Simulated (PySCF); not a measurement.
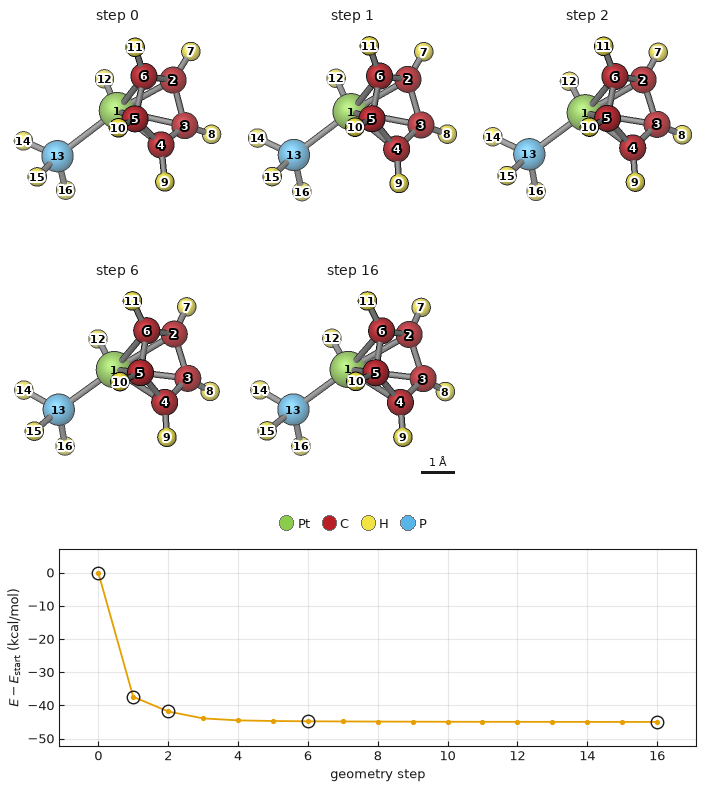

Frames of a relaxation of C5H9PPt, marked on the history of the run. The picture is a ball-and-stick view, seen from a free direction.

The start comes from GFN2-xTB. Its atoms were then displaced at random by about 0.03 Å.

The calculation used PySCF 2.14.0, density-fitted response routines, PBE0-D3(BJ)/def2-SVP geometry optimisation, gas phase. 

Question: Describe the path.

Answer: The energy falls by 45.0 kcal/mol in 16 geometry steps. The largest move after the best rigid fit is that of H12, 0.28 Å. By element the largest moves are H 0.28 Å, C 0.24 Å, Pt 0.23 Å, P 0.11 Å. Near-neighbour distances that change, for instance: Pt1–C4 2.250 → 2.420 Å, Pt1–C3 2.217 → 2.384 Å, Pt1–P13 2.356 → 2.192 Å, Pt1–C2 2.096 → 2.254 Å. Among the angles between lasting bonds that change: Pt1–C5–H10 137.6° → 123.5°, Pt1–C6–H11 132.4° → 120.8°, C4–C3–H8 136.2° → 126.6°. From step 0 to 1: C4 moves most (0.15 Å), energy −37.4 kcal/mol. From step 1 to 2: H12 moves most (0.11 Å), energy −4.43 kcal/mol. From step 2 to 6: H15 moves most (0.13 Å), energy −2.96 kcal/mol. From step 6 to 16: H12 moves most (0.09 Å), energy −0.19 kcal/mol.

Timing: the PBE0-D3(BJ)/def2-SVP geometry optimisation behind this (16 atoms in its input) took 13 min of wall time on one thread of Intel Xeon at 2.5 GHz, with a peak memory of 0.7 GiB. The host was shared, so the time is rough.
